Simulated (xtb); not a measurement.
**Run report: C$_{2}$H$_{7}$N$_{2}$PSi, geometry relaxation (part 1 of 4)**

System: C$_{2}$H$_{7}$N$_{2}$PSi, SMILES C#C[Si](N)(N)P.
Method: GFN2-xTB (xtb 6.7.1).

The geometry comes from this level: GFN2-xTB.

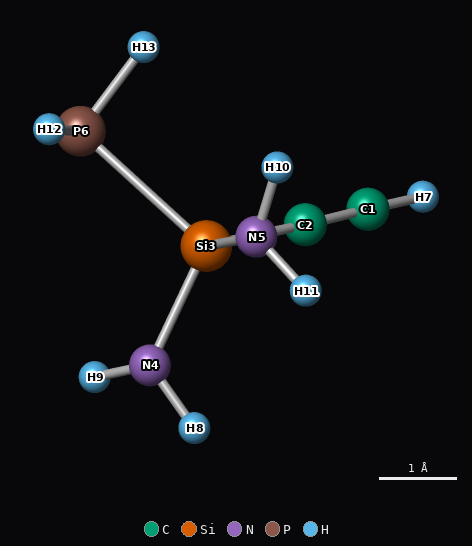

Figure 1. The structure as given in the input (ball-and-stick view, seen at a tilt; atoms are numbered from 1 in the order of the input).

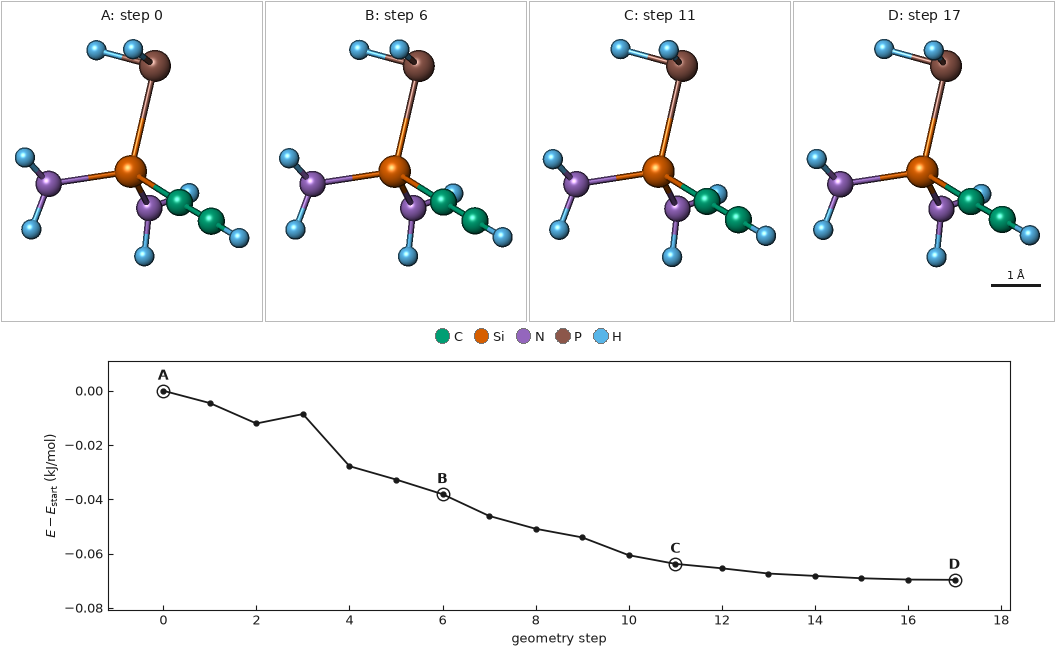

Figure 2. Frames of the relaxation (ball-and-stick view, seen at a tilt) above the curves, on which the letters mark them (steps are counted from 0).

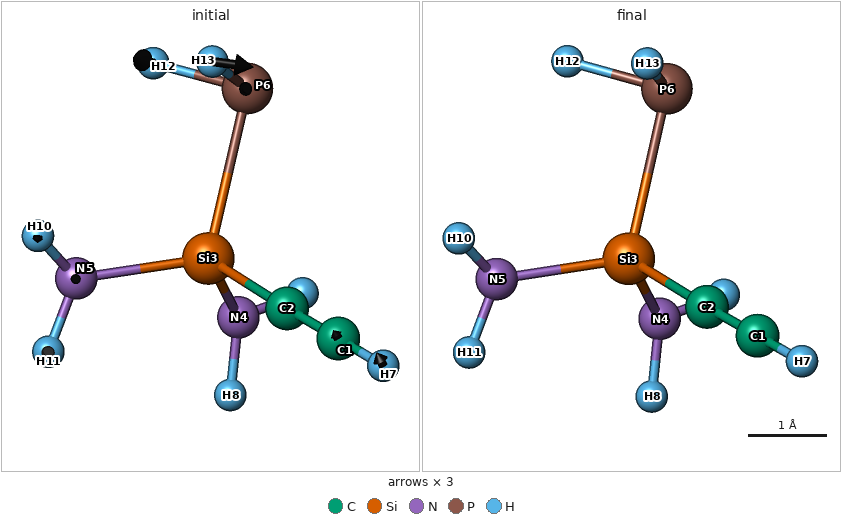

Figure 3. Before (left) and after (right) the relaxation, at one scale (ball-and-stick view, seen at a tilt). The black arrows give the displacements, magnified 3 times. The largest move after the best rigid fit is that of H13, 0.18 Å. By element the largest moves are H 0.18 Å, P 0.05 Å, C 0.04 Å, N 0.03 Å, Si 0.02 Å. After 17 geometry steps the energy has fallen by 0.07 kJ/mol. (Atoms are counted from 1 in the order of the input.)

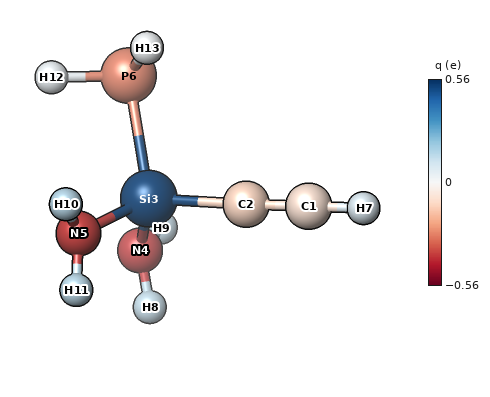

Figure 4. Mulliken charges, as the colour of each atom (ball-and-stick view, seen at a tilt; atoms are numbered from 1 in the order of the input). By element: C −0.12 to −0.08, Si +0.53, N −0.40 to −0.39, P −0.28 and H +0.02 to +0.16 e.

The input that produced these results follows, with the program's output.

Input (mol.xyz):
```
13
start
C     -0.554950     0.422020    -2.771730
C     -0.353730     0.189180    -1.609500
Si    -0.049410    -0.133090     0.208340
N     -0.970350    -1.448440     0.835830
N      1.599120    -0.527960     0.542310
P     -0.720850     1.704340     1.323220
H     -0.734500     0.613540    -3.791240
H     -0.857570    -2.361850     0.429450
H     -1.936870    -1.286350     1.064100
H      2.298040     0.193140     0.474340
H      1.968780    -1.402230     0.206980
H      0.128190     1.496460     2.392780
H      0.184100     2.541230     0.695120
```

File .CHRG:
```
0
```

File .UHF:
```
0
```

Launch command:
```bash
xtb mol.xyz --gfn2 -o vtight > run.log
```

The program's output:
```
* xtb version 6.7.1
   ID    Z sym.   atoms
    1    6 C      1, 2
    2   14 Si     3
    3    7 N      4, 5
    4   15 P      6
    5    1 H      7-13

           -------------------------------------------------
          |                Calculation Setup                |
           -------------------------------------------------

          program call               : xtb mol.xyz --gfn2 -o vtight
          coordinate file            : mol.xyz
          omp threads                :                     1

           -------------------------------------------------
          |                 G F N 2 - x T B                 |
           -------------------------------------------------

      * Hamiltonian:
        H0-scaling (s, p, d)           1.850000    2.230000    2.230000
        zeta-weighting                 0.500000
      * Dispersion:
        s8                             2.700000
        a1                             0.520000
        a2                             5.000000
        s9                             5.000000
      * Repulsion:
        kExp                           1.500000    1.000000
        rExp                           1.000000
      * Coulomb:
        alpha                          2.000000
        third order                    shell-resolved
        anisotropic                    true
        a3                             3.000000
        a5                             4.000000
        cn-shift                       1.200000
        cn-exp                         4.000000
        max-rad                        5.000000

          ...................................................
          :                      SETUP                      :
          :.................................................:
          :  # basis functions                  43          :
          :  # atomic orbitals                  41          :
          :  # shells                           21          :
          :  # electrons                        34          :
          :  max. iterations                   250          :
          :  Hamiltonian                  GFN2-xTB          :
          :  restarted?                      false          :
          :  GBSA solvation                  false          :
          :  PC potential                    false          :
          :  electronic temp.          300.0000000     K    :
          :  accuracy                    1.0000000          :
          :  -> integral cutoff          0.2500000E+02      :
          :  -> integral neglect         0.1000000E-07      :
          :  -> SCF convergence          0.1000000E-05 Eh   :
          :  -> wf. convergence          0.1000000E-03 e    :
          :  Broyden damping             0.4000000          :
          :  net charge                          0          :
          :  unpaired electrons                  0          :
          ...................................................

 iter      E             dE          RMSdq      gap      omega  full diag
   1    -18.1199982 -0.181200E+02  0.784E+00    3.56       0.0  T
   2    -18.1583429 -0.383447E-01  0.470E+00    4.46       1.0  T
   3    -18.1525615  0.578138E-02  0.188E+00    4.38       1.0  T
   4    -18.1303750  0.221865E-01  0.167E+00    4.27       1.0  T
   5    -18.1619458 -0.315708E-01  0.520E-01    4.35       1.0  T
   6    -18.1622876 -0.341765E-03  0.385E-01    4.35       1.0  T
   7    -18.1622267  0.609263E-04  0.249E-01    4.34       1.0  T
   8    -18.1623786 -0.151949E-03  0.495E-02    4.34       1.0  T
   9    -18.1623787 -0.115928E-06  0.190E-02    4.34       1.5  T
  10    -18.1623791 -0.418222E-06  0.628E-03    4.34       4.4  T
  11    -18.1623792 -0.270283E-07  0.307E-03    4.34       9.0  T
  12    -18.1623792 -0.101309E-07  0.839E-04    4.34      33.0  T
  13    -18.1623792 -0.140052E-09  0.255E-04    4.34     109.0  T

   *** convergence criteria satisfied after 13 iterations ***

         #    Occupation            Energy/Eh            Energy/eV
      -------------------------------------------------------------
         1        2.0000           -0.7387358             -20.1020
       ...           ...                  ...                  ...
        11        2.0000           -0.4444243             -12.0934
        12        2.0000           -0.4245101             -11.5515
        13        2.0000           -0.4214703             -11.4688
        14        2.0000           -0.4156077             -11.3093
        15        2.0000           -0.3919386             -10.6652
        16        2.0000           -0.3889923             -10.5850
        17        2.0000           -0.3649672              -9.9313 (HOMO)
        18                         -0.2056126              -5.5950 (LUMO)
        19                         -0.1983766              -5.3981
        20                         -0.1797052              -4.8900
        21                         -0.1633222              -4.4442
        22                         -0.1063842              -2.8949
       ...                                ...                  ...
        41                          1.3717035              37.3260
      -------------------------------------------------------------
                  HL-Gap            0.1593546 Eh            4.3363 eV
             Fermi-level           -0.2852899 Eh           -7.7631 eV

 SCC (total)                   0 d,  0 h,  0 min,  0.022 sec
 SCC setup                      ...        0 min,  0.000 sec (  0.732%)
 Dispersion                     ...        0 min,  0.000 sec (  0.559%)
 classical contributions        ...        0 min,  0.000 sec (  0.151%)
 integral evaluation            ...        0 min,  0.003 sec ( 14.998%)
 iterations                     ...        0 min,  0.010 sec ( 47.394%)
 molecular gradient             ...        0 min,  0.008 sec ( 34.925%)
 printout                       ...        0 min,  0.000 sec (  1.154%)

         :::::::::::::::::::::::::::::::::::::::::::::::::::::
         ::                     SUMMARY                     ::
         :::::::::::::::::::::::::::::::::::::::::::::::::::::
         :: total energy             -17.879542414022 Eh    ::
         :: gradient norm              0.000737809668 Eh/a0 ::
         :: HOMO-LUMO gap              4.336258126353 eV    ::
         ::.................................................::
         :: SCC energy               -18.162336011034 Eh    ::
         :: -> isotropic ES            0.040345208048 Eh    ::
         :: -> anisotropic ES          0.003009950833 Eh    ::
         :: -> anisotropic XC          0.010860176092 Eh    ::
         :: -> dispersion             -0.009630034652 Eh    ::
         :: repulsion energy           0.282793597013 Eh    ::
         :: add. restraining           0.000000000000 Eh    ::
         :: total charge               0.000000000000 e     ::
         :::::::::::::::::::::::::::::::::::::::::::::::::::::

      -----------------------------------------------------------
     |                   =====================                   |
     |                        A N C O P T                        |
     |                   =====================                   |
     |               Approximate Normal Coordinate               |
     |                Rational Function Optimizer                |
      -----------------------------------------------------------
      -----------------------------------------------------------
     |                   =====================                   |
     |                        A N C O P T                        |
     |                   =====================                   |
     |               Approximate Normal Coordinate               |
     |                Rational Function Optimizer                |
      -----------------------------------------------------------

          ...................................................
          :                      SETUP                      :
          :.................................................:
          :   optimization level         verytight          :
          :   max. optcycles                   260          :
          :   ANC micro-cycles                  20          :
          :   degrees of freedom                33          :
          :.................................................:
          :   RF solver                   davidson          :
          :   write xtbopt.log                true          :
          :   linear?                        false          :
          :   energy convergence         0.1000000E-06 Eh   :
          :   grad. convergence          0.2000000E-03 Eh/α :
          :   maxmium RF displ.          1.0000000          :
          :   Hlow (freq-cutoff)         0.1000000E-01      :
          :   Hmax (freq-cutoff)         5.0000000          :
          :   S6 in model hess.         20.0000000          :
          ...................................................

generating ANC from exact Hessian ...
Using Lindh-Hessian (1995)
 Shifting diagonal of input Hessian by    9.8353233288895510E-003
 Lowest  eigenvalues of input Hessian
    0.000000    0.000000    0.000000    0.000000    0.000000    0.000000
    0.010000    0.010128    0.010310    0.011098    0.011737    0.012736
    0.013225    0.019906    0.022539    0.023749    0.027154    0.030619
 Highest eigenvalues
    0.842897    1.381113    1.393712    1.515600    1.613189    2.389151

........................................................................
.............................. CYCLE    1 ..............................
........................................................................

 iter      E             dE          RMSdq      gap      omega  full diag
   1    -18.1623792 -0.181624E+02  0.836E-05    4.34       0.0  T
   2    -18.1623792 -0.450839E-11  0.520E-05    4.34     533.2  T
   3    -18.1623792  0.870415E-12  0.403E-05    4.34     687.7  T
     SCC iter.                  ...        0 min,  0.004 sec
     gradient                   ...        0 min,  0.008 sec
 * total energy  :   -17.8795424 Eh     change       -0.1972111E-10 Eh
   gradient norm :     0.0007373 Eh/α   predicted     0.0000000E+00 (-100.00%)
   displ. norm   :     0.0161639 α      lambda       -0.2470497E-05
   maximum displ.:     0.0129166 α      in ANC's #1, #2, #11, ...

........................................................................
.............................. CYCLE    2 ..............................
........................................................................

 iter      E             dE          RMSdq      gap      omega  full diag
   1    -18.1622992 -0.181623E+02  0.236E-02    4.33       0.0  T
   2    -18.1622992 -0.535933E-07  0.149E-02    4.33       1.9  T
   3    -18.1622991  0.104611E-06  0.442E-03    4.33       6.3  T
   4    -18.1622990  0.991935E-07  0.440E-03    4.33       6.3  T
   5    -18.1622993 -0.217008E-06  0.147E-03    4.33      18.8  T
   6    -18.1622993 -0.406774E-08  0.906E-04    4.33      30.6  T
   7    -18.1622993 -0.742830E-09  0.262E-04    4.33     105.8  T
     SCC iter.                  ...        0 min,  0.007 sec
     gradient                   ...        0 min,  0.008 sec
 * total energy  :   -17.8795442 Eh     change       -0.1746522E-05 Eh
   gradient norm :     0.0006994 Eh/α   predicted    -0.1235048E-05 ( -29.29%)
   displ. norm   :     0.0456903 α      lambda       -0.6207534E-05
   maximum displ.:     0.0310687 α      in ANC's #1, #3, #11, ...

........................................................................
.............................. CYCLE    3 ..............................
........................................................................

 iter      E             dE          RMSdq      gap      omega  full diag
   1    -18.1620086 -0.181620E+02  0.359E-02    4.33       0.0  T
   2    -18.1620089 -0.210604E-06  0.220E-02    4.33       1.3  T
   3    -18.1620087  0.115788E-06  0.656E-03    4.33       4.2  T
   4    -18.1620084  0.300749E-06  0.614E-03    4.33       4.5  T
   5    -18.1620089 -0.460160E-06  0.222E-03    4.33      12.5  T
   6    -18.1620089 -0.919995E-08  0.142E-03    4.33      19.5  T
   7    -18.1620089 -0.104702E-08  0.541E-04    4.33      51.2  T
   8    -18.1620089 -0.118617E-08  0.156E-04    4.33     178.1  T
     SCC iter.                  ...        0 min,  0.008 sec
     gradient                   ...        0 min,  0.007 sec
 * total energy  :   -17.8795470 Eh     change       -0.2876225E-05 Eh
   gradient norm :     0.0014707 Eh/α   predicted    -0.3106514E-05 (   8.01%)
   displ. norm   :     0.0734642 α      lambda       -0.1089223E-04
   maximum displ.:     0.0552313 α      in ANC's #1, #3, #9, ...

........................................................................
.............................. CYCLE    4 ..............................
........................................................................

 iter      E             dE          RMSdq      gap      omega  full diag
   1    -18.1616497 -0.181616E+02  0.700E-02    4.34       0.0  T
   2    -18.1616504 -0.702213E-06  0.410E-02    4.34       1.0  T
   3    -18.1616498  0.653904E-06  0.110E-02    4.34       2.5  T
   4    -18.1616501 -0.325006E-06  0.760E-03    4.34       3.7  T
   5    -18.1616505 -0.429809E-06  0.402E-03    4.34       6.9  T
   6    -18.1616506 -0.113396E-06  0.213E-03    4.34      13.0  T
   7    -18.1616506 -0.717478E-08  0.647E-04    4.34      42.9  T
   8    -18.1616506 -0.514106E-09  0.256E-04    4.34     108.5  T
     SCC iter.                  ...        0 min,  0.008 sec
     gradient                   ...        0 min,  0.008 sec
 * total energy  :   -17.8795457 Eh     change        0.1337289E-05 Eh
   gradient norm :     0.0016229 Eh/α   predicted    -0.5460173E-05 (-508.30%)
   displ. norm   :     0.0241186 α      lambda       -0.1074858E-04
   maximum displ.:     0.0145051 α      in ANC's #1, #7, #6, ...
```

Cost: the xtb run behind this (13 atoms in its input) took 0.43 s of wall time on one thread of Intel Xeon at 2.5 GHz (Skylake/Cascade Lake). The host was shared with other jobs, which can slow a run.
